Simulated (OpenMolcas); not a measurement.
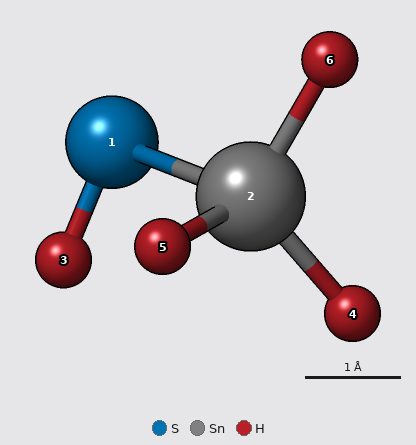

The input geometry (ball-and-stick view, seen at a tilt; atoms are numbered from 1 in the order of the input). Sticks mark near contacts.

# SnH4S: ts calculation

System: SnH4S, SMILES [SH][SnH3].
Method: HF/ANO-R0, RHF, sfX2C (OpenMolcas 26.06).

The input holds or restrains some coordinates. The geometry comes from this level: PBE0-D4/def2-TZVP.

### Input
```
&gateway
  coord = mol.xyz
  basis = ANO-R0
  group = NoSym
>>> EXPORT MOLCAS_MAXITER=50
>>> Do While

&seward

&scf
  fermi = 0
  nofermi
  prorbitals = 0

&slapaf
  findts
  tsconstraints
  a = Dihedral H4 Sn2 S1 H3
  Value
  a = 114.9 degree
  End of TSConstraints
>>> EndDo
>>> COPY $Project.Opt.xyz $CurrDir/final.xyz
>>> COPY $Project.slapaf.h5 $CurrDir/final.slapaf.h5

&mckinley
```

### File mol.xyz
```
6

S      1.034300    -0.905300     1.261700
Sn    -0.312000     0.456200    -0.194400
H      1.136600    -1.912100     0.378500
H     -1.750600    -0.375100    -0.579500
H      0.563300     0.806700    -1.615700
H     -0.629400     1.865600     0.703100
```

Command:
```bash
export MOLCAS_MEM=1860
pymolcas calc.inp > calc.log
```

### What the program printed
```
--- Start Module: gateway ---

                                              &GATEWAY

                       available to each process: 1.9 GB of memory, 1 thread

++    Symmetry information:
      ---------------------

                    Character Table for C1

                             E
                    a        1  x, y, xy, Rz, z, xz, Ry, yz, Rx, I
--

++    Basis set information:
      ----------------------

      Basis set label: S.ANO-R...3S2P.

      Electronic valence basis set:
      ------------------
      Associated Effective Charge  16.000000 au
      Associated Actual Charge     16.000000 au
      Nuclear Model: Finite nucleus - Gaussian distribution
        Gaussian exponent, Xi/bohr**(-2):  4.04080E+08

      Shell  nPrim  nBasis  Cartesian Spherical Contaminant
         s      17       3        X
         p      11       2        X

      Basis set label: SN.ANO-R...5S4P2D.

      Electronic valence basis set:
      ------------------
      Associated Effective Charge  50.000000 au
      Associated Actual Charge     50.000000 au
      Nuclear Model: Finite nucleus - Gaussian distribution
        Gaussian exponent, Xi/bohr**(-2):  1.90677E+08

      Shell  nPrim  nBasis  Cartesian Spherical Contaminant
         s      23       5        X
         p      18       4        X
         d      12       2                 X

      Basis set label: H.ANO-R...1S.

      Electronic valence basis set:
      ------------------
      Associated Effective Charge   1.000000 au
      Associated Actual Charge      1.000000 au
      Nuclear Model: Finite nucleus - Gaussian distribution
        Gaussian exponent, Xi/bohr**(-2):  2.12482E+09

      Shell  nPrim  nBasis  Cartesian Spherical Contaminant
         s       7       1        X
--

++    Molecular structure info:
      -------------------------

                    ************************************************
                    **** Cartesian Coordinates / bohr, angstrom ****
                    ************************************************

     Center  Label                x              y              z                     x              y              z
        1      S1               1.954544      -1.710769       2.384267              1.034300      -0.905300       1.261700
        2      SN2             -0.589595       0.862093      -0.367363             -0.312000       0.456200      -0.194400
        3      H3               2.147863      -3.613345       0.715261              1.136600      -1.912100       0.378500
        4      H4              -3.308155      -0.708836      -1.095096             -1.750600      -0.375100      -0.579500
        5      H5               1.064483       1.524442      -3.053231              0.563300       0.806700      -1.615700
        6      H6              -1.189394       3.525473       1.328666             -0.629400       1.865600       0.703100

                    ***************************************
                    *    InterNuclear Distances / bohr    *
                    ***************************************

               1 S1            2 SN2           3 H3            4 H4            5 H5            6 H6
    1 S1       0.000000
    2 SN2      4.545737        0.000000
    3 H3       2.538257        5.356799        0.000000
    4 H4       6.387944        3.223039        6.440628        0.000000
    5 H5       6.389459        3.223129        6.463134        5.285998        0.000000
    6 H6       6.198134        3.214011        7.904193        5.319130        5.318374        0.000000

                    *******************************************
                    *    InterNuclear Distances / angstrom    *
                    *******************************************

               1 S1            2 SN2           3 H3            4 H4            5 H5            6 H6
    1 S1       0.000000
    2 SN2      2.405501        0.000000
    3 H3       1.343188        2.834696        0.000000
    4 H4       3.380355        1.705559        3.408234        0.000000
    5 H5       3.381156        1.705607        3.420143        2.797230        0.000000
    6 H6       3.279911        1.700781        4.182719        2.814763        2.814362        0.000000
--

            Nuclear Potential Energy            246.80156105 au

--- Stop Module: gateway /rc=_RC_ALL_IS_WELL_ ---

>>> EXPORT MOLCAS_MAXITER = 50

--- Start Module: seward ---

                                              &SEWARD

                       available to each process: 1.9 GB of memory, 1 thread

               SEWARD will generate:
                  Multipole Moment integrals up to order  2
                  Kinetic Energy integrals
                  Nuclear Attraction integrals (finite nuclei - Gaussian type)
                  One-Electron Hamiltonian integrals
                  Velocity integrals
                  Relativistic X2C integrals
                  Orbital angular momentum around ( -0.0609   0.3169   0.1928 )
                  Velocity quadrupole around ( -0.0609   0.3169   0.1928 )
                  Atomic mean-field integrals
                  Two-Electron Repulsion integrals

                   Integrals are discarded if absolute value <: 1.00E-14
                   Integral cutoff threshold is set to       <: 1.00E-16

            Nuclear Potential Energy            246.80156105 au

      Basis set specifications :
      Symmetry species         a
      Basis functions           40

--- Stop Module: seward /rc=_RC_ALL_IS_WELL_ ---
--- Module seward spent 2 seconds ---

--- Start Module: scf ---

                                                &SCF

                       available to each process: 1.9 GB of memory, 1 thread

 ###############################################################################
 ###############################################################################
 ###    ERROR: Options FERMi and NOFErmi are mutually exclusive              ###
 ###############################################################################

--- Stop Module: scf /rc=-6 ---

>>> END DO

.########################.
.# Non-zero return code #.
.########################.

    Timing: Wall=2.95 User=2.49 System=0.45
```

### Outcome

| quantity | value |
| --- | --- |
| outcome | refused by the program |
| basis functions | 40 |
| hardware | 1 thread of Arm Neoverse V1, 24 GiB of memory available, shared host |

### Diagnosis

Settings chosen away from the usual ones: fermi set to 0 (from default); solver set to NoFermi (from default). The program refused the input.

The OpenMolcas run behind this (6 atoms in its input) lasted 3.3 s of wall time on one thread of Arm Neoverse V1. The machine was shared with other jobs, which can slow a run.
